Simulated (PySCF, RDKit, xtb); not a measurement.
# [CH2Al2]+: a search for the lowest isomer, part 2 of 2

Given the formula [CH2Al2]+ (charge +1, odd number of electrons) and nothing else, which arrangement of the atoms is the most stable in the gas at 1000 K, and what are its properties?

xtb, the unnamed code and PySCF; isolated molecules.

### Step 9. Last filter: a higher level

Single points at CCSD(T)/def2-SVP on the refined geometries decide the order.

c315, CCSD(T)/def2-SVP:

calc.py

```python
from pyscf import gto, cc

mol = gto.M(
    atom='''
C      0.176259    -0.213905    -0.661333
Al     2.052392    -0.594723    -1.225200
Al    -1.508865    -1.283105    -0.660176
H     -0.092524     0.703721    -1.237788
H      0.280681     0.117392     0.399763
''',
    max_memory=3720,
    charge=1,
    verbose=3,
    spin=1,
    basis='def2-svp',
)

mf = mol.UHF()
mf.max_cycle = 100
mf.conv_tol = 1e-09
mf.kernel()
if not mf.converged:
    mf = mf.newton().run(mf.mo_coeff, mf.mo_occ)
for _ in range(3):
    mo, _, stable, _ = mf.stability(return_status=True)
    if stable:
        break
    mf.kernel(mf.make_rdm1(mo, mf.mo_occ))

mycc = cc.CCSD(mf, frozen=11)
mycc.kernel()
e_t = mycc.ccsd_t()
etot = mycc.e_tot + e_t
print(f'total energy: {etot:.8f} hartree')
```

On the command line:

```console
$ OMP_NUM_THREADS=2 python calc.py
```

The log of the run:

```text
WARN: HOMO -0.138792362471713 >= LUMO -0.138792362471713

converged SCF energy = -522.399468320506  <S^2> = 0.91860664  2S+1 = 2.1620422
<class 'pyscf.scf.uhf.UHF'> wavefunction is stable in the internal stability analysis
E(UCCSD) = -522.6462008605537  E_corr = -0.246732540047508
UCCSD(T) correction = -0.0097520318561456
total energy: -522.65595289 hartree
```

It took 5.7 s on 2 threads of Arm Neoverse V1, shared host; peak memory 0.37 GiB.

### Step 10. c315 at MP2/def2-TZVPP

calc.py

```python
from pyscf import gto, mp

molecule = gto.M(
    atom=[
    ('C', (0.176259, -0.213905, -0.661333)),
    ('Al', (2.052392, -0.594723, -1.225200)),
    ('Al', (-1.508865, -1.283105, -0.660176)),
    ('H', (-0.092524, 0.703721, -1.237788)),
    ('H', (0.280681, 0.117392, 0.399763)),
],
    basis='def2-tzvpp',
    charge=1,
    spin=1,
    verbose=3,
    max_memory=3720,
)

myscf = molecule.UHF()
myscf.conv_tol = 1e-09
myscf.max_cycle = 100
myscf.kernel()
if not myscf.converged:
    myscf = myscf.newton().run(myscf.mo_coeff, myscf.mo_occ)
for _ in range(3):
    mo, _, stable, _ = myscf.stability(return_status=True)
    if stable:
        break
    myscf.kernel(myscf.make_rdm1(mo, myscf.mo_occ))

pt = mp.MP2(myscf, frozen=11).run()
e_final = pt.e_tot
print('E(%s) = %.9f' % ('MP2', e_final))
```

On the command line:

```console
$ OMP_NUM_THREADS=2 python calc.py
```

The log of the run:

```text
WARN: HOMO -0.138479041527219 >= LUMO -0.138479041527219

converged SCF energy = -522.612059347915  <S^2> = 0.92869443  2S+1 = 2.1713539
<class 'pyscf.scf.uhf.UHF'> wavefunction is stable in the internal stability analysis
E(UMP2) = -522.864869054005  E_corr = -0.252809706089616
E(SCS-UMP2) = -522.870134204424  E_corr = -0.258074856508656
E(MP2) = -522.864869054
```

Wall time 20 s (2 threads of Arm Neoverse V1, shared host); peak memory 0.58 GiB.

### Step 11. c291 at CCSD(T)/def2-SVP

input.py

```python
from pyscf import gto, scf, cc

mol = gto.M(
    atom=[
    ('C', (-0.262202, -0.662144, -0.670063)),
    ('Al', (1.226420, -1.260206, 0.232887)),
    ('Al', (-0.857803, 0.978411, -1.147289)),
    ('H', (-1.311295, 2.422370, -1.526737)),
    ('H', (-0.876513, -1.539179, -0.950193)),
],
    max_memory=3720,
    spin=1,
    verbose=3,
    charge=1,
    basis='def2-svp',
)

hf = scf.UHF(mol)
hf.conv_tol = 1e-09
hf.max_cycle = 100
hf.kernel()
if not hf.converged:
    hf = hf.newton().run(hf.mo_coeff, hf.mo_occ)
for _ in range(3):
    mo, _, stable, _ = hf.stability(return_status=True)
    if stable:
        break
    hf.kernel(hf.make_rdm1(mo, hf.mo_occ))

mycc = cc.CCSD(hf, frozen=11)
mycc.kernel()
e_t = mycc.ccsd_t()
energy = mycc.e_tot + e_t
print(f'total energy: {energy:.8f} hartree')
```

On the command line:

```console
$ OMP_NUM_THREADS=2 python input.py
```

The log of the run:

```text
WARN: HOMO -0.175080424453683 >= LUMO -0.175080424453683

converged SCF energy = -522.364137740007  <S^2> = 0.76387349  2S+1 = 2.0138257
<class 'pyscf.scf.uhf.UHF'> wavefunction is stable in the internal stability analysis
E(UCCSD) = -522.6029067736251  E_corr = -0.2387690336183323
UCCSD(T) correction = -0.0107861872645318
total energy: -522.61369296 hartree
```

Run time: 6 s. Hardware: 2 threads of Arm Neoverse V1, shared host; peak memory 0.38 GiB.

### Step 12. Free energies and the winner

Energies in kcal/mol from c315; G adds the thermal terms to the CCSD(T)/def2-SVP energy. The columns left of the relaxed level are at the tight-binding geometries.

| label | SMILES | spin | GFN2-xTB | HF/STO-3G | r2SCAN-D4/def2-SVP | PBE0-D3(BJ)/def2-SVP | HF/def2-SVP | MP2/def2-SVP | CCSD(T)/def2-SVP | G | share at equilibrium | T1 |
| --- | --- | --- | --- | --- | --- | --- | --- | --- | --- | --- | --- | --- |
| c315 | [Al][CH2][Al] ‡ | doublet | 0.0 | 0.0 | 0.0 | 0.0 | 0.0 | 0.0 | 0.0 | 0.0 | 100.0 % | 0.037 |
| c291 | [Al][CH][AlH+] | doublet | 6.4 | 39.5 | 27.7 | 27.8 | 22.2 | 18.1 | 26.5 | 24.1 | < 0.1 % | 0.022 |

‡ marks the bonded skeleton alone, with all bonds drawn single: no Lewis structure was assigned that passes a check against the bond lengths.

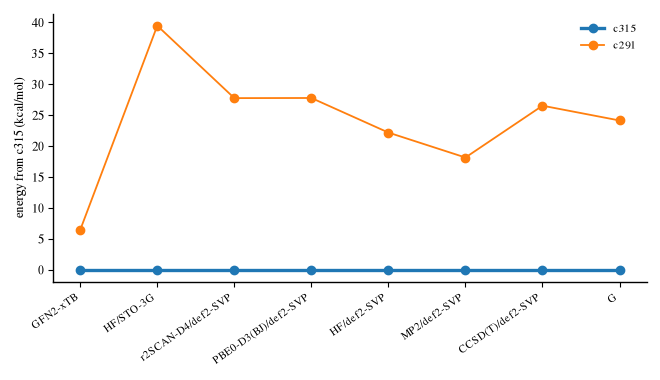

The finalists at each level, measured from c315.

Lowest found: c315, `[Al][CH2][Al]` ‡, a doublet. Bond lengths: C1–Al2 1.996 Å, C1–Al3 1.996 Å, C1–H4 1.117 Å, C1–H5 1.117 Å. Angles: Al2–C1–Al3 133.8°, Al2–C1–H4 103.7°, Al2–C1–H5 103.7°, Al3–C1–H4 103.7°, Al3–C1–H5 103.7°, H4–C1–H5 105.6°.

```xyz
5

C     0.1763   -0.2139   -0.6613
Al    2.0524   -0.5947   -1.2252
Al   -1.5089   -1.2831   -0.6602
H    -0.0925    0.7037   -1.2378
H     0.2807    0.1174    0.3998
```

‡ marks the bonded skeleton alone, with all bonds drawn single: no Lewis structure was assigned that passes a check against the bond lengths.

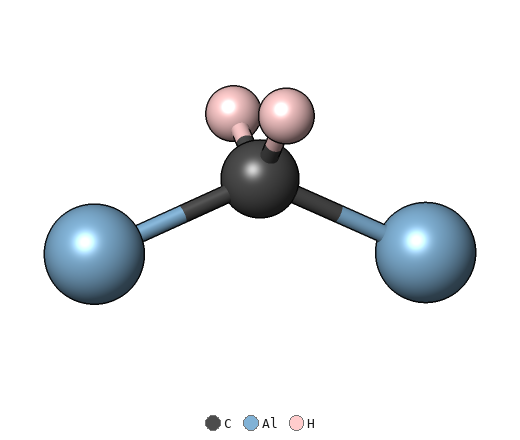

The lowest structure found, seen from a chosen angle (carbon dark grey, aluminium light blue, hydrogen pink).

### Step 13. Density, orbitals and dipole (PBE0/def2-TZVPD)

input.py

```python
# CH2Al2
import pyscf.grad
from pyscf import gto, dft

molecule = gto.M(
    atom=[
    ('C', (0.176259, -0.213905, -0.661333)),
    ('Al', (2.052392, -0.594723, -1.225200)),
    ('Al', (-1.508865, -1.283105, -0.660176)),
    ('H', (-0.092524, 0.703721, -1.237788)),
    ('H', (0.280681, 0.117392, 0.399763)),
],
    spin=1,
    basis='def2-tzvpd',
    verbose=3,
    max_memory=3720,
    charge=1,
)

myscf = dft.UKS(molecule)
myscf.xc = 'pbe0'
myscf = myscf.density_fit(auxbasis='def2-universal-jkfit')
myscf.conv_tol = 1e-09
myscf.grids.level = 3
myscf.max_cycle = 100
myscf.kernel()
if not myscf.converged:
    myscf = myscf.newton().run(myscf.mo_coeff, myscf.mo_occ)
for _ in range(3):
    mo, _, stable, _ = myscf.stability(return_status=True)
    if stable:
        break
    myscf.kernel(myscf.make_rdm1(mo, myscf.mo_occ))

e_final = myscf.e_tot
print(f'total energy: {e_final:.8f} hartree')
grad = myscf.Gradients().kernel()
myscf.analyze()
```

On the command line:

```console
$ OMP_NUM_THREADS=2 python input.py
```

The log of the run:

```text
WARN: HOMO -0.19381842597209 >= LUMO -0.193818425972097

converged SCF energy = -523.603945670509  <S^2> = 0.77843594  2S+1 = 2.0282366
<class 'pyscf.df.df_jk.DFUKS'> wavefunction is stable in the internal stability analysis
total energy: -523.60394567 hartree
--------------- DFUKS gradients ---------------
         x                y                z
0 C     0.0005418684    -0.0041585385    -0.0016139603
1 Al     0.0011905217    -0.0002914567    -0.0003719025
2 Al    -0.0010513795    -0.0007260096    -0.0000195043
3 H    -0.0011223985     0.0038191600    -0.0024324350
4 H     0.0004460442     0.0013581240     0.0044413887
----------------------------------------------
**** MO energy ****
                             alpha | beta                alpha | beta
MO #1   energy= -56.3739436753061  | -56.3725225529207  occ= 1 | 1
MO #2   energy= -56.3739328758084  | -56.372511829803   occ= 1 | 1
MO #3   energy= -10.4090013310393  | -10.4032367578426  occ= 1 | 1
MO #4   energy= -4.39830720114902  | -4.39623302138621  occ= 1 | 1
MO #5   energy= -4.39829727858918  | -4.39622356382172  occ= 1 | 1
MO #6   energy= -2.92849251636049  | -2.92728970173316  occ= 1 | 1
MO #7   energy= -2.92848236018891  | -2.9272799265644   occ= 1 | 1
MO #8   energy= -2.92806980641235  | -2.92679490897071  occ= 1 | 1
MO #9   energy= -2.92805973402494  | -2.9267822900149   occ= 1 | 1
MO #10  energy= -2.92439520231136  | -2.9201659066995   occ= 1 | 1
MO #11  energy= -2.92438159994263  | -2.92015343085786  occ= 1 | 1
MO #12  energy= -0.892749975944064 | -0.875301092880527 occ= 1 | 1
MO #13  energy= -0.609899549914811 | -0.606622291603809 occ= 1 | 1
MO #14  energy= -0.57870016370077  | -0.548892830212336 occ= 1 | 1
MO #15  energy= -0.555966808038267 | -0.547604112867972 occ= 1 | 1
MO #16  energy= -0.433140416146347 | -0.40150051482718  occ= 1 | 1
MO #17  energy= -0.409380872192152 | -0.316632661321592 occ= 1 | 0
MO #18  energy= -0.233821360154052 | -0.223399870246286 occ= 0 | 0
MO #19  energy= -0.232476027935333 | -0.222466723799799 occ= 0 | 0
MO #20  energy= -0.229568960269999 | -0.219824336935871 occ= 0 | 0
MO #21  energy= -0.220247961724842 | -0.211214208483083 occ= 0 | 0
MO #22  energy= -0.154415666960613 | -0.142689024725605 occ= 0 | 0
MO #23  energy= -0.102314421847552 | -0.0970010975548459 occ= 0 | 0
MO #24  energy= -0.0947931370546962 | -0.0938099599055782 occ= 0 | 0
MO #25  energy= -0.0945587183822286 | -0.0812592459409037 occ= 0 | 0
MO #26  energy= -0.0842460593301942 | -0.0769540242536632 occ= 0 | 0
MO #27  energy= -0.0754604422509913 | -0.0673576962394563 occ= 0 | 0
[... 101 lines of this table left out ...]
MO #129 energy= 3.39762624582787   | 3.40252702658025   occ= 0 | 0
MO #130 energy= 3.5258396440822    | 3.5475447165405    occ= 0 | 0
MO #131 energy= 4.1200618749749    | 4.12543805062393   occ= 0 | 0
MO #132 energy= 4.19392377660442   | 4.19954249176218   occ= 0 | 0
MO #133 energy= 7.07093526869983   | 7.07309368033515   occ= 0 | 0
MO #134 energy= 7.09530202892763   | 7.0976319500521    occ= 0 | 0
MO #135 energy= 9.06394663886147   | 9.06483997501451   occ= 0 | 0
MO #136 energy= 9.10920719915312   | 9.11033312857185   occ= 0 | 0
MO #137 energy= 9.2129203378998    | 9.21426823255388   occ= 0 | 0
MO #138 energy= 9.21885456939522   | 9.21996788471309   occ= 0 | 0
MO #139 energy= 9.33817943665723   | 9.34343824618159   occ= 0 | 0
MO #140 energy= 9.3669709957474    | 9.37185382841586   occ= 0 | 0
MO #141 energy= 22.1150503434217   | 22.1209023872192   occ= 0 | 0

To work with the spin densities directly, `use mulliken_meta_spin()` only printing them here.

 ** Mulliken spin pop alpha/beta on meta-lowdin orthogonal AOs **
 ** Mulliken Spin Density (per atom)  **
spin density of  0 C =      0.31847
spin density of  1 Al =      0.34850
spin density of  2 Al =      0.34851
spin density of  3 H =     -0.00774
spin density of  4 H =     -0.00774
 ** Mulliken pop alpha/beta on meta-lowdin orthogonal AOs **
 ** Mulliken atomic charges   ( Nelec_alpha | Nelec_beta ) **
charge of  0C =     -0.73636  (     3.52742      3.20895 )
charge of  1Al =      0.68901  (     6.32975      5.98125 )
charge of  2Al =      0.68902  (     6.32974      5.98124 )
charge of  3H =      0.17917  (     0.40655      0.41428 )
charge of  4H =      0.17917  (     0.40655      0.41429 )

WARN: System has nonzero charge 1; the dipole moment is origin-dependent.
Location of origin: [0. 0. 0.]

Dipole moment(X, Y, Z, Debye):  1.24444, -4.04788, -4.34865
```

Wall time 87 s (2 threads of Arm Neoverse V1, shared host); peak memory 1.3 GiB.

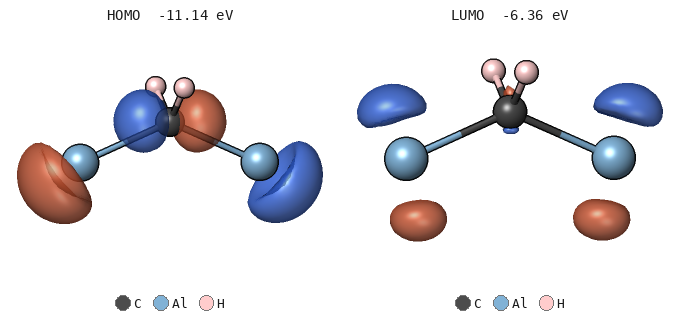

Frontier orbitals of this run (spin up), surfaces at ±0.2 Å^-3/2.

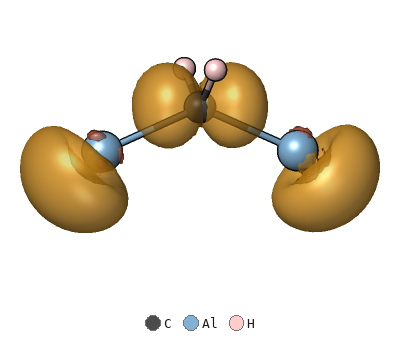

Spin density, surfaces at ±0.03 e/Å³.

### Step 14. Electronic excitations (TD-PBE0/def2-SVPD)

calc.py

```python
from pyscf import gto, dft, tdscf

molecule = gto.Mole()
molecule.atom = [
    ('C', (0.176259, -0.213905, -0.661333)),
    ('Al', (2.052392, -0.594723, -1.225200)),
    ('Al', (-1.508865, -1.283105, -0.660176)),
    ('H', (-0.092524, 0.703721, -1.237788)),
    ('H', (0.280681, 0.117392, 0.399763)),
]
molecule.verbose = 3
molecule.charge = 1
molecule.max_memory = 3720
molecule.spin = 1
molecule.basis = 'def2-svpd'
molecule.build()

ks = dft.UKS(molecule)
ks.xc = 'pbe0'
ks = ks.density_fit(auxbasis='def2-universal-jkfit')
ks.max_cycle = 100
ks.grids.level = 2
ks.kernel()
if not ks.converged:
    ks = ks.newton().run(ks.mo_coeff, ks.mo_occ)

e_final = ks.e_tot
print('Final energy', e_final)

td = tdscf.TDA(ks)
td.nstates = 5
td.kernel()
td.analyze()
roots = td.e * 27.211386
osc = td.oscillator_strength()
print('state   eV      nm      f')
for i, (w, f) in enumerate(zip(roots, osc), 1):
    print('%3d %9.4f %8.1f %9.5f' % (i, w, 1239.842 / w, f))
```

On the command line:

```console
$ OMP_NUM_THREADS=2 python calc.py
```

The log of the run:

```text
WARN: HOMO -0.193501646245983 >= LUMO -0.193501646245982

converged SCF energy = -523.395302951526  <S^2> = 0.7772964  2S+1 = 2.0271126
Final energy -523.3953029515257
Excitation energies (eV)
[1.49080887 2.71456908 2.78207734 2.87181049 2.9322021 ]

** Excitation energies and oscillator strengths **
state   eV      nm      f
  1    1.4908    831.7   0.18406
  2    2.7146    456.7   0.00000
  3    2.7821    445.7   0.00332
  4    2.8718    431.7   0.00008
  5    2.9322    422.8   0.02037
```

Wall time 42 s (2 threads of Arm Neoverse V1, shared host); peak memory 0.36 GiB.

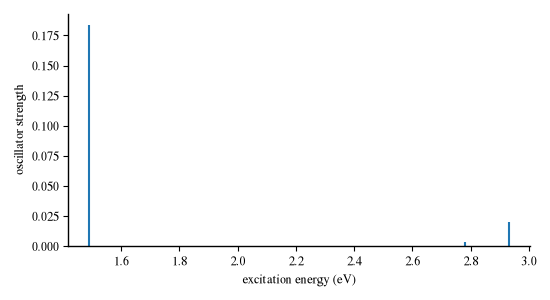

Vertical excitations as sticks.

The roots found:

| excited state | energy (eV) | strength |
| --- | --- | --- |
| 1 | 1.491 | 0.1841 |
| 2 | 2.715 | 0.0000 |
| 3 | 2.782 | 0.0033 |
| 4 | 2.872 | 0.0001 |
| 5 | 2.932 | 0.0204 |

### Step 15. One electron fewer at the same geometry (PBE0/def2-TZVPD)

job.py

```python
from pyscf import gto, dft

mol = gto.M(
    atom=[
    ('C', (0.176259, -0.213905, -0.661333)),
    ('Al', (2.052392, -0.594723, -1.225200)),
    ('Al', (-1.508865, -1.283105, -0.660176)),
    ('H', (-0.092524, 0.703721, -1.237788)),
    ('H', (0.280681, 0.117392, 0.399763)),
],
    charge=2,
    max_memory=3720,
    basis='def2-tzvpd',
    verbose=3,
)

myscf = dft.RKS(mol, xc='pbe0')
myscf = myscf.density_fit(auxbasis='def2-universal-jkfit')
myscf.max_cycle = 100
myscf.conv_tol = 1e-09
myscf.grids.level = 3
myscf.kernel()
if not myscf.converged:
    myscf = myscf.newton().run(myscf.mo_coeff, myscf.mo_occ)

e_final = myscf.e_tot
print(f'total energy: {e_final:.8f} hartree')
```

On the command line:

```console
$ OMP_NUM_THREADS=2 python job.py
```

The log of the run:

```text
converged SCF energy = -523.125151727251
total energy: -523.12515173 hartree
```

It took 5.4 s on 2 threads of Arm Neoverse V1, shared host; peak memory 0.52 GiB.

### Step 16. One electron more at the same geometry (PBE0/def2-TZVPD)

run.py

```python
from pyscf import gto, dft

mol = gto.Mole()
mol.atom = '''
C      0.176259    -0.213905    -0.661333
Al     2.052392    -0.594723    -1.225200
Al    -1.508865    -1.283105    -0.660176
H     -0.092524     0.703721    -1.237788
H      0.280681     0.117392     0.399763
'''
mol.max_memory = 3720
mol.basis = 'def2-tzvpd'
mol.spin = 0
mol.verbose = 3
mol.charge = 0
mol.build()

myscf = dft.RKS(mol, xc='pbe0')
myscf = myscf.density_fit(auxbasis='def2-universal-jkfit')
myscf.grids.level = 3
myscf.max_cycle = 100
myscf.conv_tol = 1e-09
myscf.kernel()
if not myscf.converged:
    myscf = myscf.newton().run(myscf.mo_coeff, myscf.mo_occ)

e_final = myscf.e_tot
print('E(%s) = %.9f' % ('PBE0', e_final))
```

On the command line:

```console
$ OMP_NUM_THREADS=2 python run.py
```

The log of the run:

```text
converged SCF energy = -523.858527327911
E(PBE0) = -523.858527328
```

It took 5.1 s on 2 threads of Arm Neoverse V1, shared host; peak memory 0.52 GiB.

### Step 17. The quartet at the same geometry (PBE0/def2-TZVPD)

job.py

```python
from pyscf import gto, dft

mol = gto.Mole()
mol.atom = [
    ('C', (0.176259, -0.213905, -0.661333)),
    ('Al', (2.052392, -0.594723, -1.225200)),
    ('Al', (-1.508865, -1.283105, -0.660176)),
    ('H', (-0.092524, 0.703721, -1.237788)),
    ('H', (0.280681, 0.117392, 0.399763)),
]
mol.basis = 'def2-tzvpd'
mol.verbose = 3
mol.charge = 1
mol.max_memory = 3720
mol.spin = 3
mol.build()

mf = dft.UKS(mol, xc='pbe0')
mf = mf.density_fit(auxbasis='def2-universal-jkfit')
mf.conv_tol = 1e-09
mf.max_cycle = 100
mf.grids.level = 3
mf.kernel()
if not mf.converged:
    mf = mf.newton().run(mf.mo_coeff, mf.mo_occ)
for _ in range(3):
    mo, _, stable, _ = mf.stability(return_status=True)
    if stable:
        break
    mf.kernel(mf.make_rdm1(mo, mf.mo_occ))

e_final = mf.e_tot
print(f'total energy: {e_final:.8f} hartree')
```

On the command line:

```console
$ OMP_NUM_THREADS=2 python job.py
```

The log of the run:

```text
WARN: HOMO -0.0695995781094118 >= LUMO -0.233889658942722

WARN: HOMO -0.3126805582319 >= LUMO -0.345177241098124

WARN: HOMO -0.315863175227168 >= LUMO -0.356075083803738

WARN: HOMO -0.305710814622707 >= LUMO -0.336817059955024

WARN: HOMO -0.304063854365424 >= LUMO -0.332261385868215

WARN: HOMO -0.304409469850331 >= LUMO -0.332360156224894

WARN: HOMO -0.304477561031838 >= LUMO -0.332334778615095

WARN: HOMO -0.304456193182848 >= LUMO -0.332290386007859

WARN: HOMO -0.304457441376066 >= LUMO -0.332282686089449

WARN: HOMO -0.304459470533821 >= LUMO -0.33227812730664

WARN: HOMO -0.304459428263961 >= LUMO -0.332276642250285

WARN: HOMO -0.304458959303076 >= LUMO -0.332275826299565

WARN: HOMO -0.304459205254364 >= LUMO -0.332276089101349

converged SCF energy = -523.507095304697  <S^2> = 3.7585361  2S+1 = 4.0042658
<class 'pyscf.df.df_jk.DFUKS'> wavefunction has an internal instability

WARN: HOMO -0.305334630461534 >= LUMO -0.332067514310928

WARN: HOMO -0.304183426466146 >= LUMO -0.3296557909127

WARN: HOMO -0.30481942981347 >= LUMO -0.331505818970939

WARN: HOMO -0.30482451413544 >= LUMO -0.331434629727532

WARN: HOMO -0.304781649319565 >= LUMO -0.33141854323199

WARN: HOMO -0.304790782594679 >= LUMO -0.331432336157352

WARN: HOMO -0.304792564336424 >= LUMO -0.331434375178219

WARN: HOMO -0.304791836372779 >= LUMO -0.331432493364414

WARN: HOMO -0.304792355547949 >= LUMO -0.331432973880254

WARN: HOMO -0.304792295508882 >= LUMO -0.331432854270673

converged SCF energy = -523.507332774611  <S^2> = 3.7575179  2S+1 = 4.0037572
<class 'pyscf.df.df_jk.DFUKS'> wavefunction is stable in the internal stability analysis
total energy: -523.50733277 hartree
```

Run time: 2.4 min. Hardware: 2 threads of Arm Neoverse V1, shared host; peak memory 0.6 GiB.

### Step 18. Stability of the SCF solution (PBE0/def2-SVP)

mol.xyz

```xyz
5
CH2Al2
C      0.176259    -0.213905    -0.661333
Al     2.052392    -0.594723    -1.225200
Al    -1.508865    -1.283105    -0.660176
H     -0.092524     0.703721    -1.237788
H      0.280681     0.117392     0.399763
```

run.py

```python
# CH2Al2
from pyscf import gto, dft

mol = gto.M(
    atom='mol.xyz',
    verbose=3,
    max_memory=3720,
    spin=1,
    basis='def2-svp',
    charge=1,
)

ks = dft.UKS(mol, xc='pbe0')
ks = ks.density_fit(auxbasis='def2-universal-jkfit')
ks.max_cycle = 100
ks.grids.level = 3
ks.kernel()
if not ks.converged:
    ks = ks.newton().run(ks.mo_coeff, ks.mo_occ)

energy = ks.e_tot
print('E(%s) = %.9f' % ('PBE0', energy))
mo_i, mo_e, stable_i, stable_e = ks.stability(internal=True, external=True, return_status=True)
print('stable: internal', stable_i, 'external', stable_e)
```

On the command line:

```console
$ OMP_NUM_THREADS=2 python run.py
```

The log of the run:

```text
WARN: HOMO -0.193620668317038 >= LUMO -0.193620668317037

converged SCF energy = -523.392113307801  <S^2> = 0.77645968  2S+1 = 2.0262869
E(PBE0) = -523.392113308
<class 'pyscf.df.df_jk.DFUKS'> wavefunction is stable in the internal stability analysis
<class 'pyscf.df.df_jk.DFUKS'> wavefunction is stable in the real -> complex stability analysis
<class 'pyscf.df.df_jk.DFUKS'> wavefunction has an UHF/UKS -> GHF/GKS instability
stable: internal True external False
```

Wall time 24 s (2 threads of Arm Neoverse V1, shared host); peak memory 0.41 GiB.

The stability test raises a flag; for an open shell a flag towards a general spinor solution can be the free rotation of the spin.

### Step 19. Outcome

The summary covers parts 1 to 2.

| quantity | value |
| --- | --- |
| lowest structure found | [Al][CH2][Al] ‡, doublet |
| next finalist | [Al][CH][AlH+], doublet, 24.1 kcal/mol higher in G |
| share at equilibrium, among the finalists | 100.0 % |
| funnel | 14 starts, 4 minima at GFN2-xTB from these starts, 4 screening runs, 3 relaxed, 2 ranked |
| lowest excitation (TD-PBE0/def2-SVPD) | 1.49 eV (f = 0.184) |

`[Al][CH2][Al]` ‡ comes out lowest. The margin of 24.1 kcal/mol over the next finalist is beyond the usual error of the last level; it says nothing of structures that weren't ranked. GFN2-xTB, HF/STO-3G, r2SCAN-D4/def2-SVP, PBE0-D3(BJ)/def2-SVP, HF/def2-SVP and MP2/def2-SVP already put its bonding pattern lowest among the structures in one piece. The stability test raises a flag; for an open shell a flag towards a general spinor solution can be the free rotation of the spin. Lowest found is not proven lowest: the search is finite, and each finalist counts with one conformer.

‡ marks the bonded skeleton alone, with all bonds drawn single: no Lewis structure was assigned that passes a check against the bond lengths.
